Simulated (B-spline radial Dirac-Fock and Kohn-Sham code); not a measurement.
Neutral Cn. Method: Dirac partial waves in the static Dirac–Fock field with Furness–McCarthy exchange, no polarisation or absorption (computed with a radial B-spline solver).

What should this plot look like? Differential cross section for elastic electron scattering and the Sherman function against angle at 2.13 keV and 128 keV, computed at the marked angles.

At 2.13 keV the cross section is 68.6 bohr²/sr at 5°, 0.058 at 90° and 0.78 at 175°, with minima near 60°, 100° and 145°; among the marked angles the Sherman function is largest in size at 105° (−0.75), though it can peak far more sharply between them at a deep minimum; the integral is 8.05 bohr². At 128 keV the cross section is 2.91 bohr²/sr at 5°, 3.2 × 10⁻⁴ at 90° and 1.8 × 10⁻⁴ at 175°, without a marked minimum on this grid; among the marked angles the Sherman function is largest in size at 125° (−0.72); the integral is 1.00 bohr².

The result:

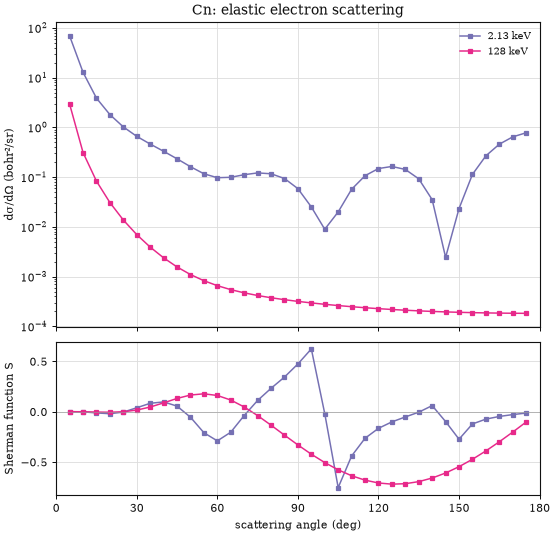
